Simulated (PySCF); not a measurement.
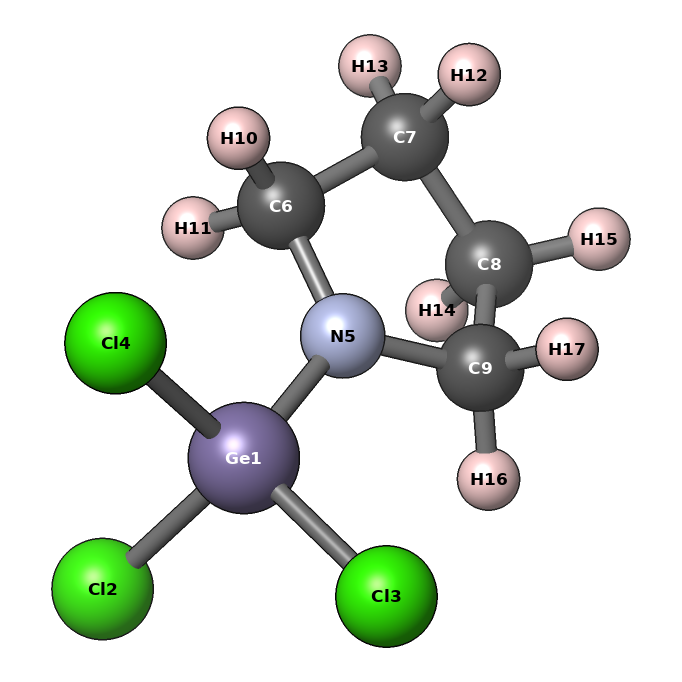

The computed structure is the end point of a PBE0-D3(BJ)/def2-SVP optimisation. No frequency run is at hand to confirm it as a minimum. Properties computed with delta-SCF UKS SCAN, pcX-2 on the ionised atom (unc-x2c-TZVPall on a metal), pcseg-1 elsewhere, spin-free X2C (PySCF 2.14.0).

Give the core-electron binding energies (to vacuum; p and d levels without spin–orbit splitting) of Cl2 1s, Cl2 2p, N5 1s, C6 1s, C7 1s.

```
atom  level  binding energy (eV)
 Cl2     1s               2828.2
 Cl2     2p                206.2
  N5     1s                404.7
  C6     1s                291.8
  C7     1s                291.0
```

Cost: the PySCF run behind this (17 atoms in its input) took 1.7 min on 2 threads of Intel Xeon Platinum 8259CL, with a peak memory of 1 GiB. The host was shared with other jobs, which can slow a run.
